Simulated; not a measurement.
# ZrB₂/WS₂/NbB₂, plane by plane

A film of WS₂ between ZrB₂ and NbB₂, with empty space beyond the electrodes. The atoms were relaxed with PBE with D3(BJ) dispersion.

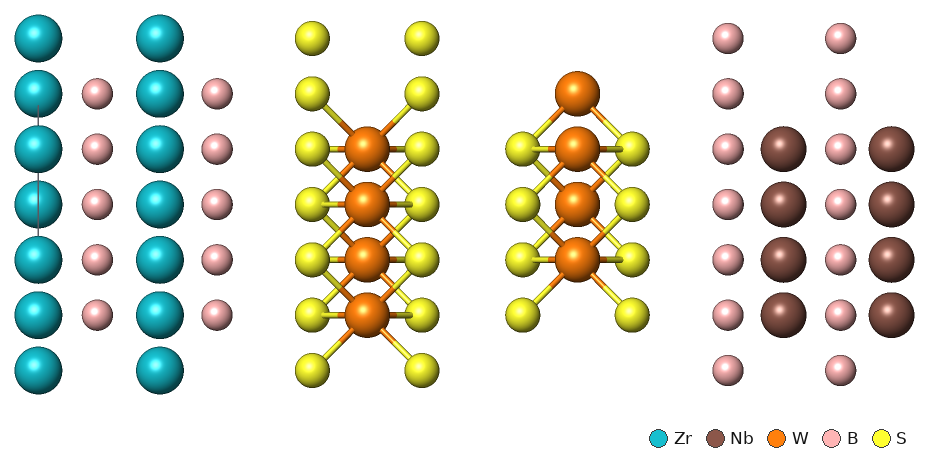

Left to right the picture shows four planes of ZrB₂, six planes that each hold W or S, and four planes of NbB₂. From its first to its last plane the WS₂ film measures 9.16 Å. On both sides the electrode's nearest plane stands 2.73 Å away. To share one net in the plane, the materials are stretched (+) or compressed (−) along the interface: ZrB₂ by −0.3 % and NbB₂ by +1.9 %.

```
plane  atoms  distance to the next (Å)
    1   1 Zr                      1.69
    2    2 B                      1.79
    3   1 Zr                      1.64
    4    2 B                      2.73
    5    1 S                      1.57
    6    1 W                      1.57
    7    1 S                      2.89
    8    1 S                      1.57
    9    1 W                      1.57
   10    1 S                      2.75
   11    2 B                      1.59
   12   1 Nb                      1.64
   13    2 B                      1.46
   14   1 Nb
```

Run time: 49 s on 4 threads of Arm Neoverse V1, shared host (relaxation of atoms, PBE+D3(BJ), ZrNbB4WS2, 18 atoms, k-mesh 8×8×1, cutoff 420 eV).
